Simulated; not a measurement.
**Run report: MgO, single-point calculation**

System: MgO (slab, 4 atoms in the cell).
Method: DFT, PBE, dispersion d3bj, plane waves, PAW, PAW set soft_1, no spin polarisation.

Some settings of this run were made unusual or wrong on purpose. Figures and captions count atoms from 1; the log counts them from 0 in places.

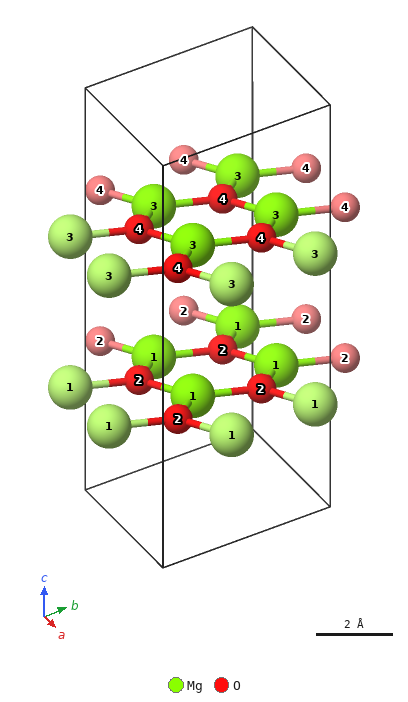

Figure 1. The input geometry (ball-and-stick view of the 2 × 2 repeat of the cell, with the vacuum cut short, seen slightly off an axis; neighbours outside the cell are drawn fainter; atoms are numbered from 1 in the order of the input).

## Input file
```yaml
crystal:
  lattice:
    - [3.2945171183, 0.0, 0.0]
    - [-1.6472585592, 2.8531355176, 0.0]
    - [0.0, 0.0, 17.5]
  atoms:
    - { symbol: Mg, position: [0.3333333333, 0.6666666667, 0.2571428571] }
    - { symbol: O, position: [0.6666666667, 0.3333333333, 0.2571428571] }
    - { symbol: Mg, position: [0.3333333333, 0.6666666667, 0.4971428571] }
    - { symbol: O, position: [0.6666666667, 0.3333333333, 0.4971428571] }
basis:
  ecutwfc: 420
kpoints:
  mp_grid: { grid: [9, 9, 1] }
hamiltonian:
  xc: pbe
  pseudopotentials: { kind: paw, paw: { folder: soft_1 } }
  dispersion: d3bj
scf:
  occupations: { method: fixed }
  max_iter: 60
output:
  forces: true
  eigenvalues: true
efield:
  axis: 3
  dipole_correction: true
  ramp_width: 0.04
```

Command:
```bash
dft run input.yaml --threads 1 --pin off --max-ram 3072MiB --backend cpu --events-out ev --progress --plain --runs-dir out
```

## What the program printed
```
Engine: dft, aarch64-unknown-linux-gnu
Pseudopotentials: kind: paw
Pseudopotential: Mg, paw, valence charge 10, recommended cutoff 420 eV (normal), [file]
Pseudopotential: O, paw, valence charge 6, recommended cutoff 420 eV (normal), [file]
Functional definition: PBE
  parameter kappa = 0.804
  parameter beta = 0.06672455060314922
  exchange = pbe_x(kappa = kappa, mu = beta*pi^2/3)
  correlation = pbe_c(beta = beta)
Crystal: 4 atoms, lattice volume = 164.495 Å³
Basis set: ecut = 420 eV, 3287 PW (Γ), exchange–correlation on 48×48×240 points (8 copies of the dense FFT grid, shifted against one another)
Bands: 20, of which v1, the nominal top of the filled ones, is band 16 counted from 1 (15 counted from 0)
Symmetry: 6 space group operations
k-points: 12 of 81 (time reversal used)
Non-local potential: Mg, projectors of the file, l = 0: 3, l = 1: 2, l = 2: 1
Non-local potential: O, projectors of the file, l = 0: 2, l = 1: 2, l = 2: 1
PAW form: soft (Blöchl's): semilocal exchange-correlation on the pseudo side does not see the compensation charge
PAW one-centre angular grid: Mg, 110 points (default); XC on 64 Gauss nodes
PAW one-centre angular grid: O, 110 points (default); XC on 64 Gauss nodes
Initial density: superposition of atomic densities (neutral atoms: chi_scale 0, normalization atom)
Initial wavefunctions: pseudopotential atomic-orbital guess
Functional: x = pbe(κ = 0.804, μ = 0.2195149727645171), c = pbe(β = 0.06672455060314922)
SCF iter   1: F=—  HF=-4993.311857 eV  |F-HF|=—  |Δ(HF+E_count)|=         —  Δρ=1.05e-1  dr2=2.19e1  ethr=3.10e-3  p=0.000 e·Å  D=1.36e-5 V/Å  ΔV_dip=-0.00 eV  dr2_dipole=1.95e-9  V_vac-E_F(+/−)=12.29/12.29 eV  ⟨swp⟩=5.0  Hψ=1028  notcnv=0  defer=21
efield: sawtooth ramp at fractional position 0.8571 (placed from the atoms, in the widest stretch of the axis that holds none; the zero of the levels goes with the place), width 0.0400; the density the first Hamiltonian is built on has a dipole p = 0.000 e·Å; the dipole correction subtracts the counter field D = 1.36e-5 V/Å, which shifts the + side's vacuum level by -0.00 eV against the − side's; the planar-averaged density in the ramp window peaks in size at 1.5e-5 e/Å³
preconditioner: auto → none  [insulator: Δε(μ)=6.563 eV  Ē_g=15.085 eV  n_scr=10 (ndim 8)  ℏωp=11.6 eV  f_vac=0.519  ε∞_Penn≈1.6]
SCF iter   2: F=—  HF=-4989.091720 eV  |F-HF|=—  |Δ(HF+E_count)|=    4.22e0  Δρ=9.43e-2  dr2=9.49e0  ethr=3.10e-3  p=-0.000 e·Å  D=-1.92e-5 V/Å  ΔV_dip=0.00 eV  dr2_dipole=4.87e-9  V_vac-E_F(+/−)=4.31/4.31 eV  ⟨swp⟩=3.9  Hψ=633  notcnv=0  defer=17  κ⁻¹=1.0e0(r=1)
density mixer auto → broyden: gapped, with few screened modes (density of states about μ 0.23 of a free-electron gas's, 10 screened modes)
SCF iter   3: F=—  HF=-4986.940642 eV  |F-HF|=—  |Δ(HF+E_count)|=    2.15e0  Δρ=1.25e-2  dr2=3.87e-1  ethr=3.10e-3  p=0.000 e·Å  D=1.23e-5 V/Å  ΔV_dip=-0.00 eV  dr2_dipole=1.37e-9  V_vac-E_F(+/−)=6.65/6.65 eV  ⟨swp⟩=2.9  Hψ=490  notcnv=0  defer=16  κ⁻¹=1.5e-3(r=2)
SCF iter   4: F=—  HF=-4986.915012 eV  |F-HF|=—  |Δ(HF+E_count)|=   2.56e-2  Δρ=8.79e-3  dr2=2.04e-1  ethr=1.21e-3  p=0.000 e·Å  D=8.29e-5 V/Å  ΔV_dip=-0.00 eV  dr2_dipole=1.76e-8  V_vac-E_F(+/−)=4.71/4.71 eV  ⟨swp⟩=3.2  Hψ=428  notcnv=0  defer=17  κ⁻¹=7.7e-5(r=3)
SCF iter   5: F=—  HF=-4986.864791 eV  |F-HF|=—  |Δ(HF+E_count)|=   5.02e-2  Δρ=1.64e-3  dr2=6.06e-3  ethr=6.38e-4  p=0.000 e·Å  D=1.31e-5 V/Å  ΔV_dip=-0.00 eV  dr2_dipole=9.78e-11  V_vac-E_F(+/−)=5.35/5.35 eV  ⟨swp⟩=2.4  Hψ=378  notcnv=0  defer=22  κ⁻¹=1.8e-5(r=4)
SCF iter   6: F=—  HF=-4986.863248 eV  |F-HF|=—  |Δ(HF+E_count)|=   1.54e-3  Δρ=5.05e-4  dr2=3.80e-4  ethr=1.89e-5  p=0.000 e·Å  D=2.51e-5 V/Å  ΔV_dip=-0.00 eV  dr2_dipole=7.37e-10  V_vac-E_F(+/−)=5.43/5.43 eV  ⟨swp⟩=2.0  Hψ=340  notcnv=0  defer=24  κ⁻¹=2.0e-6(r=5)
SCF iter   7: F=—  HF=-4986.863240 eV  |F-HF|=—  |Δ(HF+E_count)|=   7.71e-6  Δρ=9.74e-5  dr2=2.04e-5  ethr=1.19e-6  p=0.000 e·Å  D=9.26e-8 V/Å  ΔV_dip=-0.00 eV  dr2_dipole=4.64e-10  V_vac-E_F(+/−)=5.47/5.47 eV  ⟨swp⟩=2.1  Hψ=351  notcnv=0  defer=24  κ⁻¹=4.2e-8(r=6)
SCF iter   8: F=—  HF=-4986.863202 eV  |F-HF|=—  |Δ(HF+E_count)|=   3.83e-5  Δρ=1.20e-5  dr2=1.86e-7  ethr=6.38e-8  p=0.000 e·Å  D=1.98e-5 V/Å  ΔV_dip=-0.00 eV  dr2_dipole=5.07e-10  V_vac-E_F(+/−)=5.46/5.46 eV  ⟨swp⟩=2.0  Hψ=333  notcnv=0  defer=14  κ⁻¹=7.9e-9(r=7)
SCF iter   9: F=-4986.863202 eV  HF=-4986.863202 eV  |F-HF|=6.56e-9  |Δ(HF+E_count)|=   6.67e-8  Δρ=6.01e-6  dr2=4.73e-8  ethr=3.13e-10  p=0.000 e·Å  D=7.70e-6 V/Å  ΔV_dip=-0.00 eV  dr2_dipole=3.63e-11  V_vac-E_F(+/−)=5.46/5.46 eV  ⟨swp⟩=8.9  Hψ=1261  notcnv=0
SCF 1 converged in 9 iterations: F = -4986.863202 eV  dr2 = 4.73e-8
  greatest PAW one-centre occupation: 1.000 electrons in one spin orbital (limit 2), on the Mg atom at site 0 (counted from 0), in its partial waves of l = 1
```

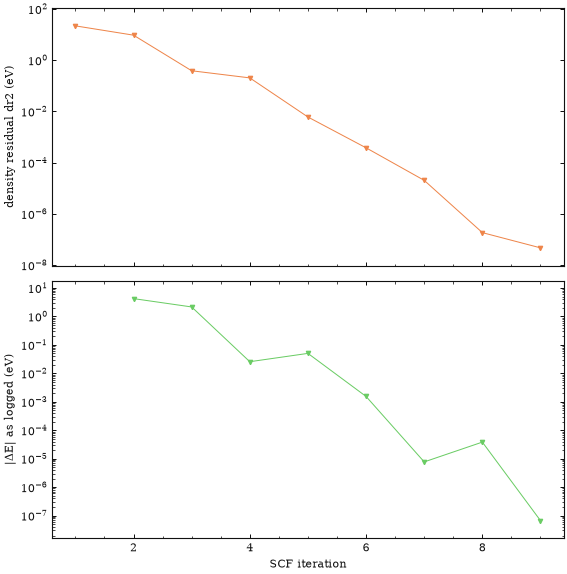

Figure 2. Convergence of the self-consistent field: density residual dr2 and size of the energy change against the SCF iteration. The residual falls at every step.

```
SCF converged after 9 iterations
Stability not checked: this state was not tested for a lower state beside it, because the mixer in use, unlike msr1, does not test its closes by its own steps (another_mixer; see scf.mixing.algorithm and scf.lower_state_search)
Free energy (F): -4986.863202 eV
Harris-Foulkes:  -4986.863202 eV  (|F-HF|=6.56e-9)
Internal energy: -4986.863202 eV  (E = F + TS)
E sigma→0 (E₀):  -4986.863202 eV
Fermi energy:    -2.470122 eV
Dipole field:    D = 0.000017 V/Å  (p = 0.000015 e·Å, saw-weighted, corrected)
Work function:   Φ+ = 5.4607 eV   Φ− = 5.4609 eV
Levels:          The Fermi level and band energies are counted from a zero that moves with the ramp; work functions are not
--- Per-component energies (eV) ---
  E_band       = -905.899034
  E_kinetic    = 480.331120
  E_local      = -14607.715266  (includes V_loc(G=0)·N_el)
  E_nonlocal   = 494.403087
  E_hartree    = 6575.388905
  E_xc         = -198.092241
  E_vxc        = -253.337226  (∫ρ·V_xc dr)
  E_paw        = -925.991484  (= ΣΔE_a)
  E_vpaw       = -170.357797  (= ΣTr[D̂ρ^β])
  E_aug_tail   = 0.001062  (compensation charges beyond the density's cutoff)
  E_efield     = 0.000000  (sawtooth field / dipole correction)
  E_vefield    = 0.000000  (∫n·V_field dr)
  E_ewald      = 3195.227711
  E_disp       = -0.416097  (pairwise vdW)
  E_smearing   = -0.000000  (= −TS)
  E_closure    = -0.000000  (closes the sum)
  Σ components = -4986.863202   (vs F -4986.863202, Δ=0.00e0)
--- Forces (eV/Å), atoms counted from 1 ---
  atom   1  Mg    -0.00000000    -0.00000000     0.04001482
  atom   2  O      0.00000000     0.00000000    -0.00776286
  atom   3  Mg    -0.00000000    -0.00000000    -0.04000870
  atom   4  O      0.00000000     0.00000000     0.00775330
  max |Σ_I F_I| component: 3.44e-6 eV/Å
--- Band table (eV; the first three rows and the last of 12) ---
  k-point 0: bands = ["-74.5580", "-74.5580", "-41.4539", "-41.4537", "-41.2413", "-41.2413", "-41.2412", "-41.2412", "-17.8981", "-17.8849", "-3.7254", "-3.2920", "-2.8757", "-2.8757", "-2.8687", "-2.8687", "0.4584", "1.5077", "2.5546", "3.7492"]
  k-point 1: bands = ["-74.5578", "-74.5578", "-41.4536", "-41.4534", "-41.2451", "-41.2450", "-41.2421", "-41.2421", "-17.8479", "-17.8353", "-3.6309", "-3.2458", "-3.2069", "-3.1440", "-2.9036", "-2.8957", "0.8462", "1.8208", "2.7306", "3.9097"]
  k-point 2: bands = ["-74.5573", "-74.5573", "-41.4529", "-41.4526", "-41.2547", "-41.2546", "-41.2443", "-41.2443", "-17.7185", "-17.7074", "-3.8963", "-3.8290", "-3.3485", "-3.0032", "-2.9727", "-2.9630", "1.7451", "2.5791", "3.2010", "4.4248"]
  k-point 11: bands = ["-74.5561", "-74.5560", "-41.4510", "-41.4508", "-41.2689", "-41.2689", "-41.2583", "-41.2583", "-17.3968", "-17.3895", "-4.2376", "-4.1922", "-4.1645", "-4.1106", "-2.6286", "-2.4701", "5.1765", "6.0463", "6.3120", "6.3534"]
```

## What the run reported

- outcome: converged
- electrons treated: 32
- free energy: −4986.8632 eV
- Fermi energy: −2.470 eV
- gap on the k-point mesh: 2.93 eV
- largest force (length of the vector): 0.040 eV/Å
- hardware: 1 thread of Arm Neoverse V1, 24 GiB of memory available, shared host
- wall time: 4.2 s
- peak memory: 0.31 GiB

The input was spoiled on purpose: fixed occupations whatever the gap (`scf.occupations`). It did no harm here: the run converged to the energy of the sound run within 1 meV per atom.
